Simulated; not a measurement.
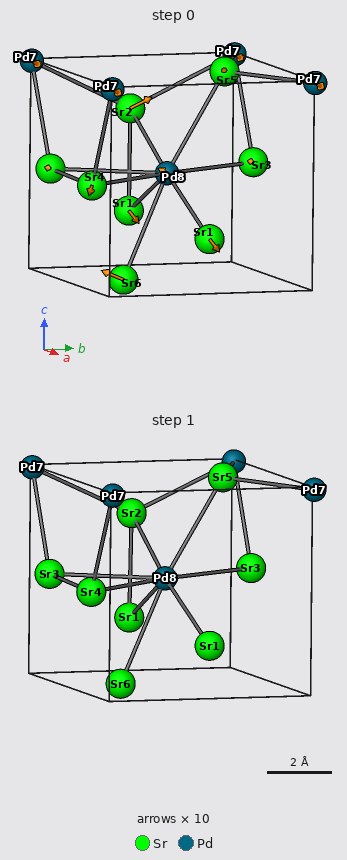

The structure of crystalline Sr₃Pd (built on the A15_223 type) (coarse preliminary run) before (top) and after (bottom) a relaxation, at one scale. The orange arrows give the displacements (the part carried along by the change of the cell is left out), magnified 10 times.

Style: ball-and-stick. Shown: the cell of the calculation, slightly off an axis.

Case: A15 type (Pm-3n, No. 223); cell x1, atoms moved at random (sigma 0.1 Å) and cell strained at random (1.5 %), then relaxed without symmetry.

Computed with DFT PBE, scalar-relativistic, plane waves, PAW.

The input:
```yaml
crystal:
  lattice:
    - [6.7663510832, 0.0346712002, 0.0966847564]
    - [0.0346712002, 6.8384347434, -0.0775028147]
    - [0.0966847564, -0.0775028147, 6.6773349317]
  atoms:
    - { symbol: Sr, position: [0.0009121296, 0.4908018916, 0.2602559193] }
    - { symbol: Sr, position: [0.0086314421, 0.4891861366, 0.7490019056] }
    - { symbol: Sr, position: [0.2505796269, 1.0020849475, 0.5093892938] }
    - { symbol: Sr, position: [0.7552887856, 0.0063107589, 0.497404351] }
    - { symbol: Sr, position: [0.5009865197, 0.7553562421, -0.0156044582] }
    - { symbol: Sr, position: [0.5066839465, 0.2654673281, 0.0065082651] }
    - { symbol: Pd, position: [0.0022859338, 0.0030989909, -0.0100268402] }
    - { symbol: Pd, position: [0.4746316157, 0.4876937043, 0.5030715636] }
basis:
  ecutwfc: 420
kpoints:
  mp_grid: { grid: [4, 4, 4] }
hamiltonian:
  xc: pbe
scf:
  occupations: { method: gaussian, width: 0.1 }
output:
  forces: true
  stress: true
  eigenvalues: true
relax:
  adjacent_minimum: "off"
  f_tol: 0.015
  max_steps: 120
  cell: { stress_tol: 0.15 }
```

Run as
```bash
dft run input.yaml --threads 1 --pin off --max-ram 2560MiB --backend cpu --events-out ev --progress --plain --runs-dir out
```

What changed between the two?

Answer. The run was cut off at its time limit before the relaxation converged, so the last structure is only a point on the way. The largest move relative to the cell is that of Sr2, 0.085 Å roughly along [1 1 1]. Largest moves by element: Sr 0.085 Å, Pd 0.052 Å. The volume changes by −1.6 %, with a 6.767 → 6.732 Å (−0.5 %), b 6.839 → 6.796 Å (−0.6 %), c 6.678 → 6.650 Å (−0.4 %), α 91.3° → 91.6°. Some distances before and after: Sr5–Sr6 3.489 → 3.389 Å, Sr1–Sr2 3.413 → 3.313 Å, Sr6–Pd7 3.785 → 3.701 Å, Sr1–Sr2 (another image) 3.266 → 3.339 Å. Bond angles that change, for instance: Pd7–Sr6–Pd7 124.1° → 127.2°, Pd7–Sr2–Pd8 100.1° → 97.7°, Pd7–Sr2–Pd8 100.4° → 102.4°. The space group stays P1 (No. 1). Over 1 geometry step the energy falls by 56.6 meV per cell of the calculation. The largest force component goes from 0.33 to 0.12 eV/Å. The pressure goes from −0.51 to −0.26 GPa.

Timing: the PBE cell relaxation behind this (8 atoms in its input) was stopped at its time limit after 3.3 min of wall time on one thread of Arm Neoverse V1, with a peak memory of 0.71 GiB. The host was shared with other jobs. The program was a development build.
